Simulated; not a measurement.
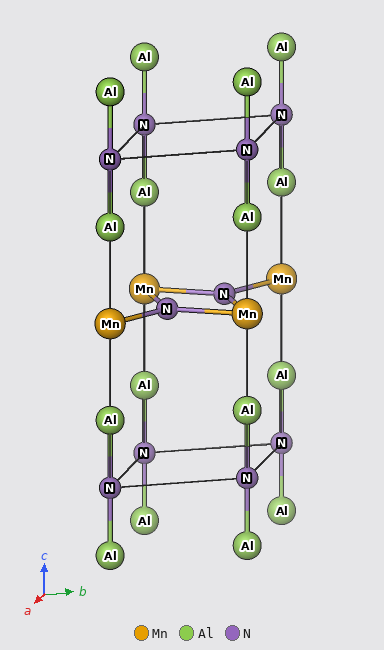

Drawn in the ball-and-stick manner and seen slightly off an axis. The edges of the conventional unit cell are marked. Finite groups of bonded atoms are drawn whole. Cell: a = 3.48 Å, b = 3.48 Å, c = 8.29 Å, α = 90.00°, β = 90.00°, γ = 120.00°.

It derives from a random cell made by a generator, so it need not be a real form of the compound. Earlier steps of the study may have refined or changed the cell and positions. It was run through an electronic-structure code as a DFT input.

> In words:

Chemical formula MnAl2N3. It belongs to space group P6/mmm (No. 191) and has a primitive hexagonal lattice. The cell has 6 atoms, namely 1 Mn, 2 Al, 3 N. Each Mn has six N at about 2.0 Å. The coordination shell of Al holds one N at about 1.7 Å. N takes two kinds of site: 2d with three Mn in a trigonal planar arrangement at about 2.0 Å; 1a with two Al in a linear arrangement at about 1.7 Å. Not all metal-metal contacts are counted.

Computed with an electronic-structure code, DFT PBE, scalar-relativistic, plane waves, PAW. Settings: 420 eV cutoff, k-mesh 12×12×6, Gaussian smearing of 0.1 eV, collinear spins.

> Which atoms carry magnetic moments in this run, and how do they order?

The state reached is ferromagnetic. Sizes: N 0.3 μB; net moment 0.7 μB in the run's cell of 6 atoms.

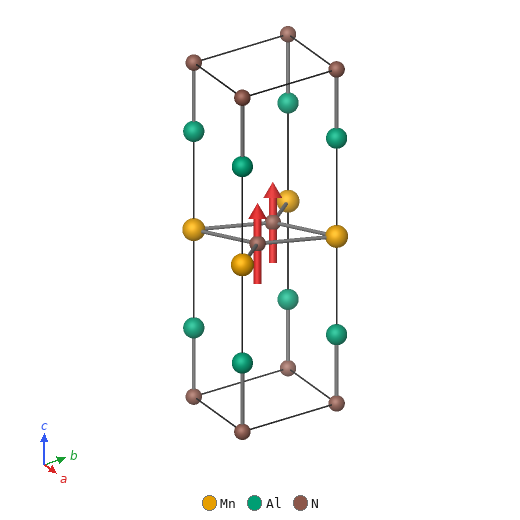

Site moments above 0.25 μB as arrows, small induced ones on non-metal atoms left out (red along the largest or up, blue against, purple across). The run's cell of 6 atoms is drawn.

> What does the calculation say: metal or gapped?

A metal: bands cross the Fermi level.

> What are the atomic charges by Bader's partition?

Mn +0.65 e; Al +1.37 e; N -2.00 to -0.69 e.

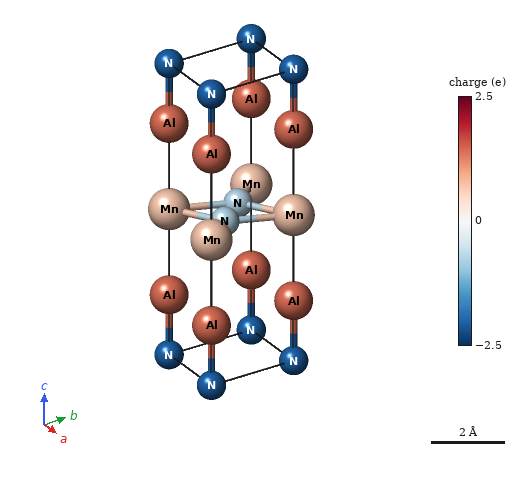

The atoms coloured by those charges. The run's cell of 6 atoms is drawn.

> Is this an equilibrium geometry for the method given?

Yes. All forces vanish to within 0.01 eV/Å. The pressure is 0.0 GPa, close to zero.

Cost: the run behind this (6 atoms in its input, 2 SCF iterations) took 2 min on one thread of Intel Xeon at 2.7 GHz, with a peak memory of 0.61 GiB. The command was `dft run input.yaml --threads 1 --pin off --max-ram 2560MiB --backend cpu --events-out ev --progress --plain --runs-dir out`. The host was shared, so the time is rough. The program was a development build.
